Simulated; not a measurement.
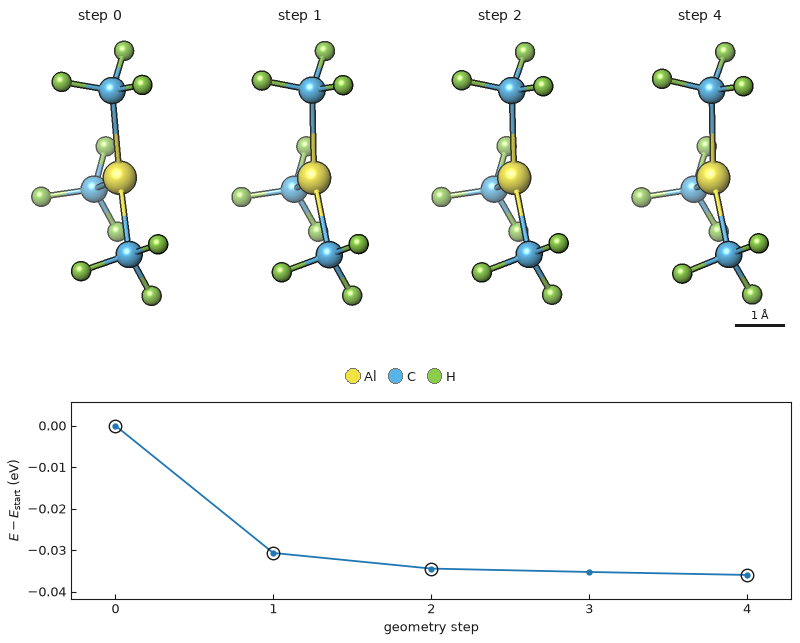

Frames of a relaxation of C₃H₉Al, marked on the history of the run. Style: ball-and-stick. Shown from a free direction.



The calculation used an electronic-structure code, RKS PBE0-D4/def2-TZVP.

The input:
```yaml
crystal:
  periodic: [false, false, false]
  atoms:
    - {symbol: Al, position_ang: [-0.141047, -0.159185, -0.072756]}
    - {symbol: C, position_ang: [1.383719, -0.724129, 1.043802]}
    - {symbol: C, position_ang: [-0.004811, -0.322174, -2.023357]}
    - {symbol: C, position_ang: [-1.898785, 0.079019, 0.766055]}
    - {symbol: H, position_ang: [1.363724, -0.288043, 2.048648]}
    - {symbol: H, position_ang: [2.354688, -0.497503, 0.589752]}
    - {symbol: H, position_ang: [1.363412, -1.811216, 1.186033]}
    - {symbol: H, position_ang: [-0.263468, -1.339994, -2.339311]}
    - {symbol: H, position_ang: [-0.691009, 0.350350, -2.547262]}
    - {symbol: H, position_ang: [1.005457, -0.124054, -2.393522]}
    - {symbol: H, position_ang: [-2.548822, 0.745415, 0.190775]}
    - {symbol: H, position_ang: [-1.830327, 0.474914, 1.783608]}
    - {symbol: H, position_ang: [-2.420988, -0.882816, 0.835312]}
basis:
  gaussian: {orbitals: def2-TZVP}
hamiltonian: {xc: pbe0, dispersion: d4}
relax: {f_tol: 0.005, max_steps: 200}
```

Command:
```bash
dft run in.yaml --threads 8 --pin off --events-out ev --progress --plain --max-ram 19148MiB
```

### Describe the path.

The atom that moves furthest after the best rigid fit is Al1 (0.14 Å). Largest moves by element: Al 0.14 Å, H 0.07 Å, C 0.01 Å. Some distances before and after: Al1–C2 1.973 → 1.959 Å. Over 4 geometry steps the energy falls by 0.036 eV. The largest force component goes from 0.72 to 0.0038 eV/Å. Cost: 8 s on 8 threads of Arm Neoverse V1, with other jobs on the host. From step 0 to 1: Al1 moves most (0.12 Å), energy −0.031 eV. From step 1 to 2: H atoms move most (0.02 Å), energy −0.004 eV. From step 2 to 4: H7 moves most (0.03 Å), energy −0.002 eV.
